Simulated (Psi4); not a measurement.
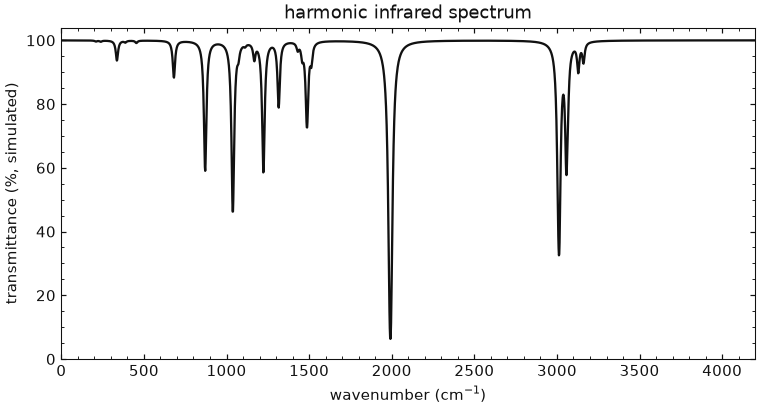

Unscaled harmonic wavenumbers and double-harmonic intensities, PBE0/def2-TZVP (dispersion D4) in Psi4, at a geometry relaxed at this level, isolated molecule. Modes within 2 cm⁻¹ of each other count as one line, with their intensities summed. Lorentzian lines of 16 cm⁻¹ full width. Close modes add up in the curve.

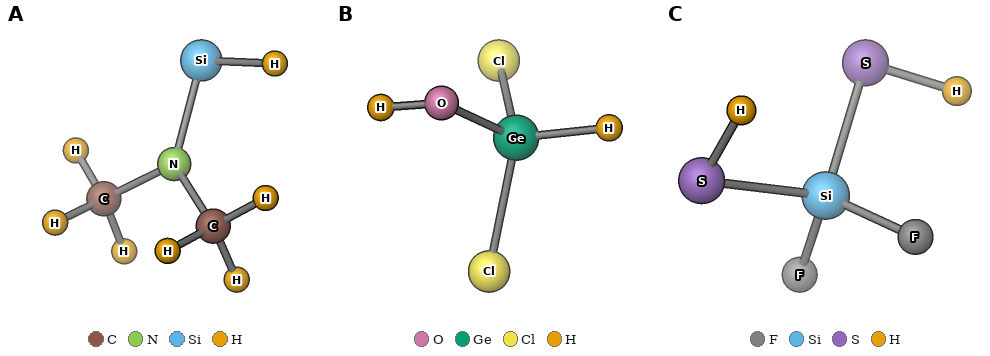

> Whose IR spectrum is this? Choose among the lettered structures.

Structure A, C₂H₇NSi, SMILES CN(C)[SiH]. It has its most intense lines at 1991.7, 3013.7 and 1038.0 cm⁻¹.

Note: closed-shell singlet; other spin states weren't compared here.

Timing: one of the runs behind this, made with Psi4 (6 atoms in its input), took 8.6 min (wall time) on one thread of Intel Xeon Platinum 8259CL (Skylake/Cascade Lake). The host was shared with other jobs.
